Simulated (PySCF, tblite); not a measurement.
# GeH₂Br₂: bond homolysis

What do calculations give for the bond homolysis of GeH₂Br₂ (`[Br][GeH2][Br]`)?

Computed with tblite 0.8.0 and PySCF 2.14.0 and routines of our own; the level stands in each step. Atoms count from 0.

1 further run of the same task is left out (for a known fault of the program).

## Step 1: The starting structure

5 atoms, charge 0, multiplicity 1; geometry from: start built from the parent or by distance geometry.

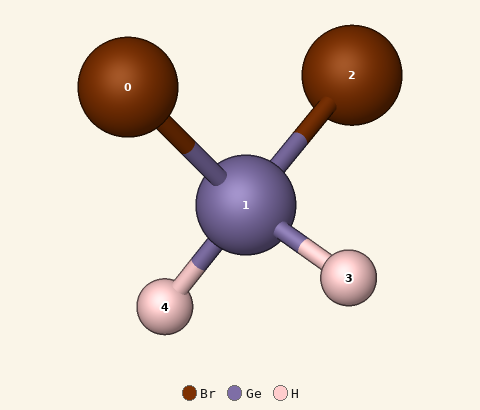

The starting geometry (bromine brown, germanium purple, hydrogen pink).

## Step 2: Optimising the geometry with GFN2-xTB

The job: settings as JSON, then the geometry in Å.

```
{"job": {"kind": "relax", "xc": "GFN2-xTB", "basis": "xTB"}, "charge": 0, "multiplicity": 1}
Br    -1.868200     1.180500    -0.050900
Ge    -0.009300    -0.151400    -0.034700
Br     1.946700     1.125400    -0.056400
H     -0.013000    -0.970000     1.285900
H     -0.039000    -1.178700    -1.178200
```

The run is started by

```sh
$ OMP_NUM_THREADS=1 python redox_run.py task.json out
```

This one command runs all jobs of the session in turn.

Standard output:

```text
step      E/eV     max force
  0    -304.99036    0.627
  1    -305.00344    0.531
  2    -305.02956    0.356
  3    -305.03324    0.241
  4    -305.04081    0.172
  5    -305.04185    0.150
  6    -305.04549    0.101
  7    -305.04595    0.077
  8    -305.04630    0.031
  9    -305.04635    0.022
 10    -305.04639    0.026
 11    -305.04644    0.037
 12    -305.04652    0.039
 13    -305.04658    0.024
 14    -305.04660    0.007
```

Step by step:

| step | energy from step 0 (eV) | largest force (eV/Å) |
| --- | --- | --- |
| 0 | 0.0000 | 0.6273 |
| 1 | -0.0131 | 0.5306 |
| 2 | -0.0392 | 0.3560 |
| 3 | -0.0429 | 0.2413 |
| 4 | -0.0505 | 0.1719 |
| 5 | -0.0515 | 0.1499 |
| 6 | -0.0551 | 0.1014 |
| 7 | -0.0556 | 0.0774 |
| 8 | -0.0559 | 0.0308 |
| 9 | -0.0560 | 0.0218 |
| 10 | -0.0560 | 0.0258 |
| 11 | -0.0561 | 0.0370 |
| 12 | -0.0562 | 0.0387 |
| 13 | -0.0562 | 0.0237 |
| 14 | -0.0562 | 0.0070 |

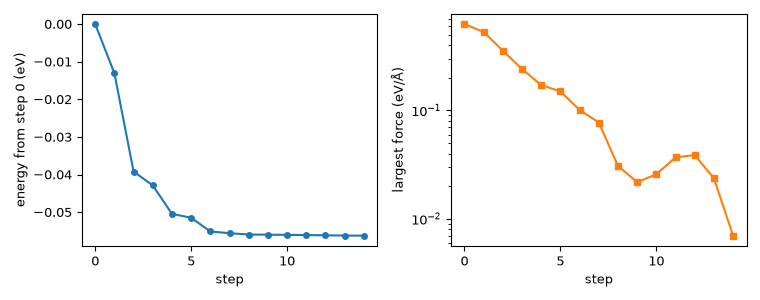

Energy and largest force along the relaxation.

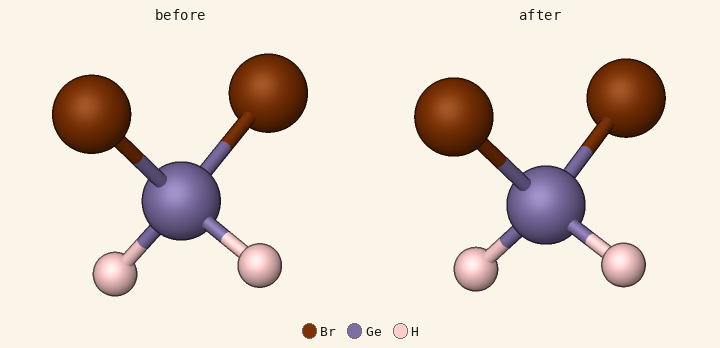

The geometry before (left) and after (right).

Close pairs (by a distance rule), those that changed most:

| bond | before (Å) | after (Å) | change (Å) |
| --- | --- | --- | --- |
| Ge1–Br2 | 2.336 | 2.279 | -0.057 |
| Ge1–H3 | 1.554 | 1.514 | -0.040 |
| Ge1–H4 | 1.537 | 1.513 | -0.024 |
| Br0–Ge1 | 2.287 | 2.279 | -0.008 |

The next job starts from the end point, and lists it.

## Step 3: Harmonic vibrations with GFN2-xTB

The job: settings as JSON, then the geometry in Å.

```
{"job": {"kind": "ir", "xc": "GFN2-xTB", "basis": "xTB"}, "charge": 0, "multiplicity": 1}
Br    -1.837507     1.157253    -0.070233
Ge    -0.000471    -0.189430     0.005550
Br     1.889812     1.079782    -0.082801
H     -0.010795    -0.944205     1.317584
H     -0.023795    -1.097695    -1.204470
```

Standard output:

```text
mode    cm-1     km/mol
  1      90.8      8.14
  2     271.3     10.34
  3     305.8      7.02
  4     416.8     64.25
  5     582.1      0.00
  6     660.1    752.77
  7     774.1    271.45
  8    1841.6    103.15
  9    1901.4    313.03
ZPE 40.936  H(298)-E 56.901  G(298)-E -40.291 kJ/mol  S 325.98 J/(mol K)
```

The strongest bands and the atoms that carry them (share of the mass-weighted mode):

| cm⁻¹ | km/mol | atoms |
| --- | --- | --- |
| 91 | 8.1 | Br2 38 %, Br0 38 %, Ge1 23 % |
| 271 | 10.3 | Ge1 44 %, Br0 28 %, Br2 28 % |
| 306 | 7.0 | Ge1 57 %, Br2 21 %, Br0 21 % |
| 417 | 64.2 | H4 46 %, H3 46 % |
| 660 | 752.8 | H4 49 %, H3 49 % |
| 774 | 271.4 | H3 49 %, H4 49 % |
| 1842 | 103.2 | H3 53 %, H4 47 % |
| 1901 | 313.0 | H4 52 %, H3 46 % |

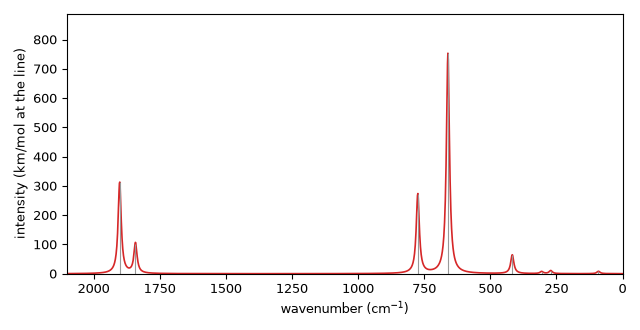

The infrared spectrum from these modes, unscaled. Lines are broadened to a width of 14 cm⁻¹ (Lorentzian).

## Step 4: Optimising the geometry at PBE0-D3(BJ)/def2-SVP

The job: settings as JSON, then the geometry in Å.

```
{"job": {"xc": "PBE0", "basis": "def2-SVP", "d3": "d3bj", "grid": 1, "kind": "geom"}, "charge": 0, "multiplicity": 1}
Br    -1.837507     1.157253    -0.070233
Ge    -0.000471    -0.189430     0.005550
Br     1.889812     1.079782    -0.082801
H     -0.010795    -0.944205     1.317584
H     -0.023795    -1.097695    -1.204470
```

Standard output:

```text
step   0  E = -7224.85748642  max force = 0.006668
step   1  E = -7224.85793420  max force = 0.002864
step   2  E = -7224.85797701  max force = 0.002899
step   3  E = -7224.85802508  max force = 0.002231
step   4  E = -7224.85805326  max force = 0.001409
step   5  E = -7224.85806533  max force = 0.001150
step   6  E = -7224.85806370  max force = 0.000940
step   7  E = -7224.85806197  max force = 0.000853
optimisation converged
```

It took 37 s on 1 thread of Arm Neoverse V2, shared host.

Step by step:

| step | energy from step 0 (eV) | largest force component (eV/Å) |
| --- | --- | --- |
| 0 | 0.0000 | 0.3429 |
| 1 | -0.0122 | 0.1473 |
| 2 | -0.0133 | 0.1491 |
| 3 | -0.0147 | 0.1147 |
| 4 | -0.0154 | 0.0725 |
| 5 | -0.0158 | 0.0591 |
| 6 | -0.0157 | 0.0483 |
| 7 | -0.0157 | 0.0439 |

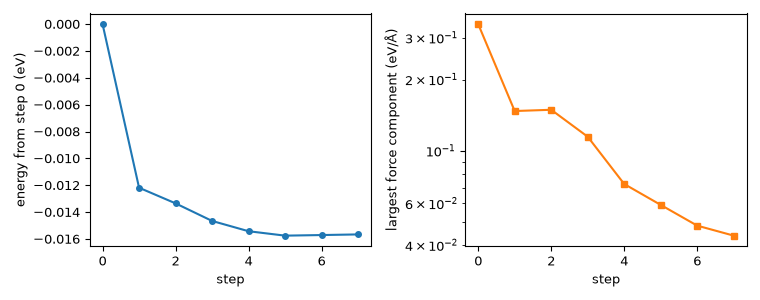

Energy and force, step by step.

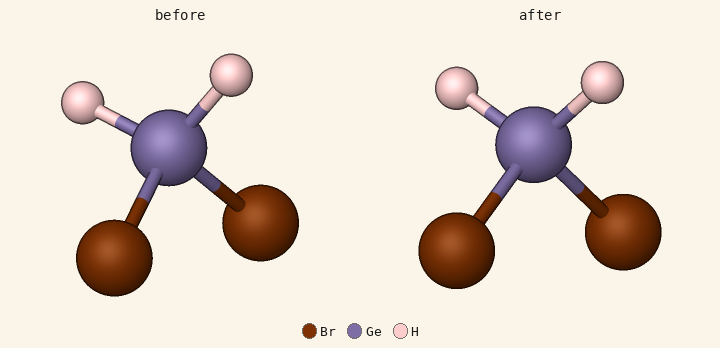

Before and after, at one scale.

Distances of close pairs at the start and the end, largest changes first:

| bond | before (Å) | after (Å) | change (Å) |
| --- | --- | --- | --- |
| Ge1–H4 | 1.513 | 1.532 | +0.019 |
| Br0–Ge1 | 2.279 | 2.297 | +0.018 |
| Ge1–Br2 | 2.279 | 2.296 | +0.018 |
| Ge1–H3 | 1.514 | 1.531 | +0.017 |

The end geometry stands in the next job.

| at the end point | value |
| --- | --- |
| point group (found at 0.08 Å tolerance) | C2v |
| rotational constants (GHz, main isotopes) | 5.033, 0.918, 0.784 |
| dipole moment (D) | 1.77 |

## Step 5: Harmonic vibrations (GeH2Br2): PBE0-D3(BJ)/def2-SVP

The job: settings as JSON, then the geometry in Å.

```
{"job": {"xc": "PBE0", "basis": "def2-SVP", "d3": "d3bj", "grid": 2, "kind": "hessian"}, "charge": 0, "multiplicity": 1}
Br    -1.749717     1.299717    -0.063427
Ge    -0.014400    -0.202872     0.031303
Br     1.945041     0.931073    -0.352794
H      0.037664    -0.795145     1.442313
H     -0.202769    -1.228178    -1.091401
```

Standard output:

```text
coarse grid: 27024 points
cycle   1  E = -7224.8160810738  dE = -2.571e+00  |g| = 4.650e-01  |ddm| = 2.292e+00
cycle   2  E = -7224.7819083232  dE =  3.417e-02  |g| = 6.211e-01  |ddm| = 1.111e+00
cycle   3  E = -7224.8577660626  dE = -7.586e-02  |g| = 4.777e-02  |ddm| = 6.571e-01
cycle   4  E = -7224.8580429919  dE = -2.769e-04  |g| = 8.842e-03  |ddm| = 3.912e-02
cycle   5  E = -7224.8580592791  dE = -1.629e-05  |g| = 2.775e-03  |ddm| = 1.524e-02
cycle   6  E = -7224.8580619622  dE = -2.683e-06  |g| = 1.303e-04  |ddm| = 4.302e-03
final grid: 49936 points
cycle   7  E = -7224.8579931298  dE = -5.322e-08  |g| = 1.232e-04  |ddm| = 7.294e-04
cycle   8  E = -7224.8579931304  dE = -5.512e-10  |g| = 1.284e-04  |ddm| = 3.668e-04
cycle   9  E = -7224.8579931349  dE = -4.495e-09  |g| = 2.069e-05  |ddm| = 1.792e-04
cycle  10  E = -7224.8579931349  dE = -6.457e-11  |g| = 6.193e-06  |ddm| = 2.239e-05
converged SCF energy = -7224.8579931349

mode    cm-1
  1     100.0
  2     301.8
  3     329.4
  4     487.5
  5     634.9
  6     762.4
  7     851.4
  8    2185.7
  9    2201.7
ZPE 46.983  H(298)-E 62.327  G(298)-E -33.853 kJ/mol  S 322.59 J/(mol K)
```

Wall time 85 s (1 thread of Arm Neoverse V2, shared host); peak memory 1.4 GiB.

Zero-point energy 46.98 kJ/mol (xTB gave 40.94).

## Step 6: Single point (GeH2Br2): M06-2X/def2-TZVP

Geometry: PBE0-D3(BJ)/def2-SVP.

The job: settings as JSON, then the geometry in Å.

```
{"job": {"kind": "sp", "xc": "M06-2X", "basis": "def2-TZVP", "grid": 3}, "charge": 0, "multiplicity": 1}
Br    -1.749717     1.299717    -0.063427
Ge    -0.014400    -0.202872     0.031303
Br     1.945041     0.931073    -0.352794
H      0.037664    -0.795145     1.442313
H     -0.202769    -1.228178    -1.091401
```

Standard output:

```text
coarse grid: 27024 points
cycle   1  E = -7226.6278658132  dE = -2.582e+00  |g| = 5.507e-01  |ddm| = 2.052e+00
cycle   2  E = -7226.6291146152  dE = -1.249e-03  |g| = 5.816e-01  |ddm| = 7.073e-01
cycle   3  E = -7226.6775907268  dE = -4.848e-02  |g| = 5.448e-02  |ddm| = 3.572e-01
cycle   4  E = -7226.6778348896  dE = -2.442e-04  |g| = 1.145e-02  |ddm| = 3.053e-02
cycle   5  E = -7226.6778586325  dE = -2.374e-05  |g| = 3.113e-03  |ddm| = 1.276e-02
cycle   6  E = -7226.6778612638  dE = -2.631e-06  |g| = 8.031e-04  |ddm| = 4.135e-03
final grid: 81104 points
cycle   7  E = -7226.6783757838  dE = -5.007e-06  |g| = 1.291e-03  |ddm| = 1.128e-02
cycle   8  E = -7226.6783759411  dE = -1.573e-07  |g| = 1.064e-03  |ddm| = 1.710e-03
cycle   9  E = -7226.6783760676  dE = -1.265e-07  |g| = 7.027e-05  |ddm| = 6.098e-04
cycle  10  E = -7226.6783760703  dE = -2.670e-09  |g| = 5.243e-05  |ddm| = 2.014e-04
converged SCF energy = -7226.6783760703
```

Wall time 8.3 s (1 thread of Arm Neoverse V2, shared host); peak memory 0.69 GiB.

## Step 7: Optimising the geometry with GFN2-xTB

This step treats GeH₂Br radical, labelled `[GeH2][Br]` (the label fixes atoms and charge, not where charge and spin sit).

The job: settings as JSON, then the geometry in Å.

```
{"job": {"kind": "relax", "xc": "GFN2-xTB", "basis": "xTB"}, "charge": 0, "multiplicity": 2}
Ge     0.001800    -0.209000     0.026000
Br     1.934300     0.939700    -0.375800
H      0.055100    -0.802800     1.445500
H     -0.205300    -1.213600    -1.112000
```

Standard output:

```text
step      E/eV     max force
  0    -191.27913    1.728
  1    -191.33353    1.464
  2    -191.47192    0.310
  3    -191.47672    0.312
  4    -191.49206    0.293
  5    -191.50239    0.290
  6    -191.50915    0.259
  7    -191.51116    0.165
  8    -191.51198    0.073
  9    -191.51219    0.023
 10    -191.51222    0.011
 11    -191.51223    0.011
 12    -191.51224    0.010
 13    -191.51226    0.013
 14    -191.51228    0.012
 15    -191.51229    0.007
```

The steps of the relaxation:

| step | energy from step 0 (eV) | largest force (eV/Å) |
| --- | --- | --- |
| 0 | 0.0000 | 1.7283 |
| 1 | -0.0544 | 1.4637 |
| 2 | -0.1928 | 0.3101 |
| 3 | -0.1976 | 0.3115 |
| 4 | -0.2129 | 0.2926 |
| 5 | -0.2233 | 0.2895 |
| 6 | -0.2300 | 0.2586 |
| 7 | -0.2320 | 0.1651 |
| 8 | -0.2328 | 0.0726 |
| 9 | -0.2331 | 0.0226 |
| 10 | -0.2331 | 0.0110 |
| 11 | -0.2331 | 0.0110 |
| 12 | -0.2331 | 0.0102 |
| 13 | -0.2331 | 0.0129 |
| 14 | -0.2331 | 0.0121 |
| 15 | -0.2332 | 0.0073 |

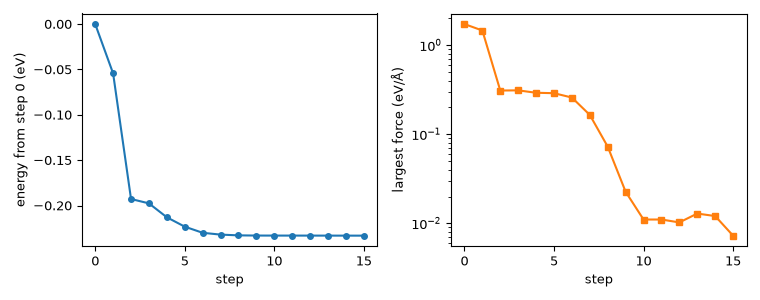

Energy and largest force along the relaxation.

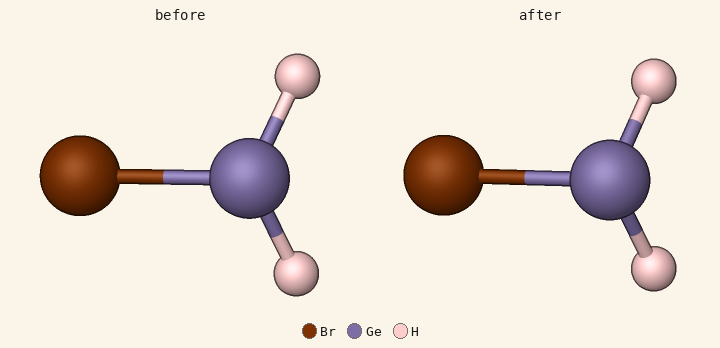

Before and after, at one scale.

Close pairs (by a distance rule), those that changed most:

| bond | before (Å) | after (Å) | change (Å) |
| --- | --- | --- | --- |
| Ge0–H3 | 1.532 | 1.589 | +0.057 |
| Ge0–H2 | 1.540 | 1.588 | +0.049 |
| Ge0–Br1 | 2.284 | 2.317 | +0.033 |

The next job starts from the end point, and lists it.

## Step 8: Infrared spectrum with GFN2-xTB

The job: settings as JSON, then the geometry in Å.

```
{"job": {"kind": "ir", "xc": "GFN2-xTB", "basis": "xTB"}, "charge": 0, "multiplicity": 2}
Ge    -0.153926    -0.067657     0.018587
Br     1.932253     0.866886    -0.357376
H      0.132334    -0.843402     1.374485
H     -0.124656    -1.241404    -1.051983
```

Standard output:

```text
mode    cm-1     km/mol
  1     269.8      6.50
  2     531.1     21.73
  3     541.1    110.31
  4     777.2    229.78
  5    1346.9    227.50
  6    1538.5    630.96
ZPE 29.933  H(298)-E 42.358  G(298)-E -44.026 kJ/mol  S 289.73 J/(mol K)
```

Which atoms move in the most intense modes:

| cm⁻¹ | km/mol | atoms |
| --- | --- | --- |
| 270 | 6.5 | Ge0 50 %, Br1 49 % |
| 531 | 21.7 | H2 57 %, H3 42 % |
| 541 | 110.3 | H3 56 %, H2 41 % |
| 777 | 229.8 | H2 49 %, H3 49 % |
| 1347 | 227.5 | H3 50 %, H2 49 % |
| 1538 | 631.0 | H2 50 %, H3 48 % |

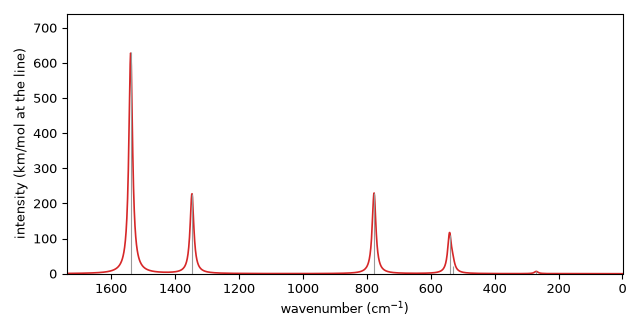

The infrared spectrum from these modes, unscaled. Lines are broadened to a width of 14 cm⁻¹ (Lorentzian).

## Step 9: Geometry optimisation at PBE0-D3(BJ)/def2-SVP

This step treats GeH2Br radical, labelled `[GeH2][Br]` (the label fixes atoms and charge, not where charge and spin sit).

The job: settings as JSON, then the geometry in Å.

```
{"job": {"xc": "PBE0", "basis": "def2-SVP", "d3": "d3bj", "grid": 1, "kind": "geom"}, "charge": 0, "multiplicity": 2}
Ge    -0.153926    -0.067657     0.018587
Br     1.932253     0.866886    -0.357376
H      0.132334    -0.843402     1.374485
H     -0.124656    -1.241404    -1.051983
```

Standard output:

```text
step   0  E = -4651.21721882  max force = 0.024703
step   1  E = -4651.22233274  max force = 0.005369
step   2  E = -4651.22248569  max force = 0.000750
step   3  E = -4651.22248666  max force = 0.000828
step   4  E = -4651.22248657  max force = 0.000437
step   5  E = -4651.22248902  max force = 0.000269
optimisation converged
```

It took 16 s on 1 thread of Arm Neoverse V2, shared host.

Step by step:

| step | energy from step 0 (eV) | largest force component (eV/Å) |
| --- | --- | --- |
| 0 | 0.0000 | 1.2703 |
| 1 | -0.1392 | 0.2761 |
| 2 | -0.1433 | 0.0386 |
| 3 | -0.1433 | 0.0426 |
| 4 | -0.1433 | 0.0225 |
| 5 | -0.1434 | 0.0138 |

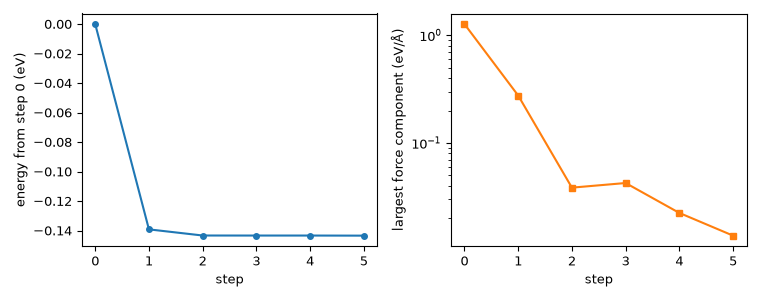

Energy and largest force along the relaxation.

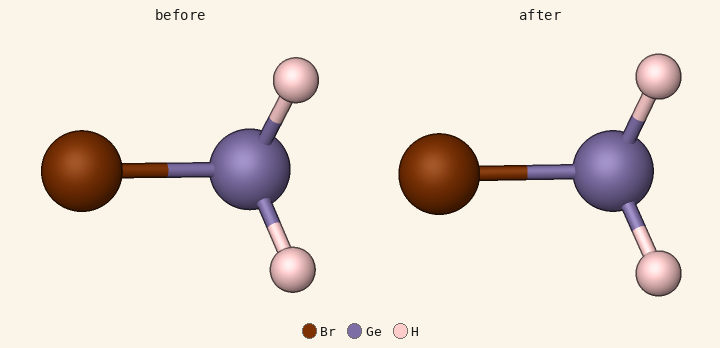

Before and after, at one scale.

Close pairs (by a distance rule), those that changed most:

| bond | before (Å) | after (Å) | change (Å) |
| --- | --- | --- | --- |
| Ge0–H3 | 1.589 | 1.548 | -0.041 |
| Ge0–H2 | 1.588 | 1.548 | -0.040 |
| Ge0–Br1 | 2.317 | 2.309 | -0.007 |

The end geometry stands in the next job.

| at the end point | value |
| --- | --- |
| point group (found at 0.08 Å tolerance) | Cs |
| rotational constants (GHz, main isotopes) | 115.2, 2.406, 2.381 |
| dipole moment (D) | 1.65 |
| ⟨S²⟩ | 0.752 |

## Step 10: Harmonic vibrations (GeH₂Br radical): PBE0-D3(BJ)/def2-SVP

The job: settings as JSON, then the geometry in Å.

```
{"job": {"xc": "PBE0", "basis": "def2-SVP", "d3": "d3bj", "grid": 2, "kind": "hessian"}, "charge": 0, "multiplicity": 2}
Ge    -0.048911    -0.194323     0.021379
Br     1.888656     1.009267    -0.340051
H      0.088273    -0.855722     1.414631
H     -0.141974    -1.244809    -1.112241
```

Standard output:

```text
coarse grid: 19696 points
cycle   1  E = -4651.1964312352  dE = -1.668e+00  |g| = 2.664e-01  |ddm| = 1.420e+00
cycle   2  E = -4651.1805338712  dE =  1.590e-02  |g| = 3.330e-01  |ddm| = 5.958e-01
cycle   3  E = -4651.2220689531  dE = -4.154e-02  |g| = 3.442e-02  |ddm| = 3.593e-01
cycle   4  E = -4651.2224460040  dE = -3.771e-04  |g| = 7.587e-03  |ddm| = 3.966e-02
cycle   5  E = -4651.2224835299  dE = -3.753e-05  |g| = 2.357e-03  |ddm| = 1.701e-02
cycle   6  E = -4651.2224885925  dE = -5.063e-06  |g| = 3.844e-04  |ddm| = 5.256e-03
final grid: 36856 points
cycle   7  E = -4651.2224429354  dE = -3.450e-07  |g| = 3.124e-04  |ddm| = 1.512e-03
cycle   8  E = -4651.2224429699  dE = -3.443e-08  |g| = 3.632e-04  |ddm| = 1.122e-03
cycle   9  E = -4651.2224430447  dE = -7.485e-08  |g| = 6.000e-05  |ddm| = 5.114e-04
cycle  10  E = -4651.2224430497  dE = -5.028e-09  |g| = 3.600e-05  |ddm| = 1.560e-04
cycle  11  E = -4651.2224430512  dE = -1.509e-09  |g| = 1.153e-05  |ddm| = 1.177e-04
cycle  12  E = -4651.2224430513  dE = -8.640e-11  |g| = 1.605e-06  |ddm| = 2.171e-05
converged SCF energy = -4651.2224430513

mode    cm-1
  1     309.7
  2     572.6
  3     639.0
  4     828.9
  5    2071.9
  6    2120.8
ZPE 39.136  H(298)-E 51.139  G(298)-E -34.400 kJ/mol  S 286.90 J/(mol K)
```

Run time: 39 s. Hardware: 1 thread of Arm Neoverse V2, shared host; peak memory 0.93 GiB.

Zero-point energy 39.14 kJ/mol (xTB gave 29.93).

## Step 11: Single point (GeH2Br radical): M06-2X/def2-TZVP

Geometry: PBE0-D3(BJ)/def2-SVP.

The job: settings as JSON, then the geometry in Å.

```
{"job": {"kind": "sp", "xc": "M06-2X", "basis": "def2-TZVP", "grid": 3}, "charge": 0, "multiplicity": 2}
Ge    -0.048911    -0.194323     0.021379
Br     1.888656     1.009267    -0.340051
H      0.088273    -0.855722     1.414631
H     -0.141974    -1.244809    -1.112241
```

Standard output:

```text
coarse grid: 19696 points
cycle   1  E = -4652.3631958477  dE = -1.695e+00  |g| = 3.199e-01  |ddm| = 1.329e+00
cycle   2  E = -4652.3715499878  dE = -8.354e-03  |g| = 3.208e-01  |ddm| = 4.827e-01
cycle   3  E = -4652.3955499012  dE = -2.400e-02  |g| = 3.055e-02  |ddm| = 1.846e-01
cycle   4  E = -4652.3958402029  dE = -2.903e-04  |g| = 8.958e-03  |ddm| = 3.134e-02
cycle   5  E = -4652.3959086046  dE = -6.840e-05  |g| = 2.501e-03  |ddm| = 2.108e-02
cycle   6  E = -4652.3959165022  dE = -7.898e-06  |g| = 1.132e-03  |ddm| = 7.216e-03
final grid: 60680 points
cycle   7  E = -4652.3961918305  dE = -3.590e-06  |g| = 1.199e-03  |ddm| = 5.523e-03
cycle   8  E = -4652.3961922335  dE = -4.030e-07  |g| = 1.087e-03  |ddm| = 1.961e-03
cycle   9  E = -4652.3961926086  dE = -3.751e-07  |g| = 1.450e-04  |ddm| = 7.914e-04
cycle  10  E = -4652.3961926539  dE = -4.535e-08  |g| = 9.526e-05  |ddm| = 4.517e-04
cycle  11  E = -4652.3961926633  dE = -9.401e-09  |g| = 2.518e-05  |ddm| = 2.260e-04
converged SCF energy = -4652.3961926633
```

Wall time 6.6 s (1 thread of Arm Neoverse V2, shared host).

(Continued in part 2 of 2.)
